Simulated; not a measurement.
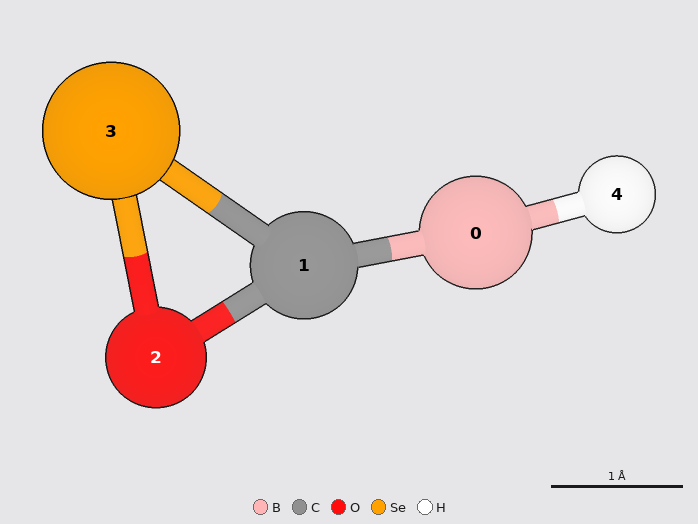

The picture shows the input geometry. Atoms are numbered from 0, in the order of the input.

Input:

```yaml
crystal:
  periodic: [false, false, false]
  atoms:
    - {symbol: B, position_ang: [-0.121050, 1.096370, -0.250810]}
    - {symbol: C, position_ang: [-0.173500, -0.256750, -0.051790]}
    - {symbol: O, position_ang: [-0.663900, -1.505950, -0.108550]}
    - {symbol: Se, position_ang: [0.957130, -1.558250, 0.786330]}
    - {symbol: H, position_ang: [0.001320, 2.224580, -0.375180]}
basis:
  gaussian: {orbitals: def2-TZVP}
hamiltonian: {xc: pbe0, dispersion: d4}
relax: {f_tol: 0.005, max_steps: 200}
```

It was started with:

```sh
dft run in.yaml --threads 2 --pin off --events-out ev --progress --plain --max-ram 4352MiB
```

What the program printed (its end):

```
mean field -69111.07814109 eV, -2539.7852765137 hartree, gradient 1.9e-5 eV, S^2 0.000000; 1 other end points of the search recorded, 0 dependent functions left out
the calculation of the forces begins
reference -69111.07816813 eV, -2539.7852775074 hartree; 27, 27 occupied and 120, 120 virtual orbitals, 956 factors
Total energy: -69111.17712371 eV, -2539.7889140580 hartree
Atom 0 at    -0.132510     1.055362    -0.250646 Å, force     0.000530     0.001669    -0.000015 eV/Å
Atom 1 at    -0.296585    -0.290155    -0.113165 Å, force    -0.000332    -0.000539     0.000111 eV/Å
Atom 2 at    -0.668358    -1.555059    -0.102690 Å, force    -0.000677    -0.000733    -0.000360 eV/Å
Atom 3 at     0.996482    -1.410436     0.782857 Å, force     0.000628     0.000119     0.000309 eV/Å
Atom 4 at     0.100971     2.200288    -0.316356 Å, force    -0.000149    -0.000516    -0.000046 eV/Å
Dipole moment:     0.192446     0.191822     0.072803 e Å
```

Time and hardware: the PBE0-D4/def2-TZVP relaxation behind this (5 atoms in its input) needed 32 s of wall time on 2 threads of AMD EPYC 7R43. The host was shared with other jobs. The program was a development build.
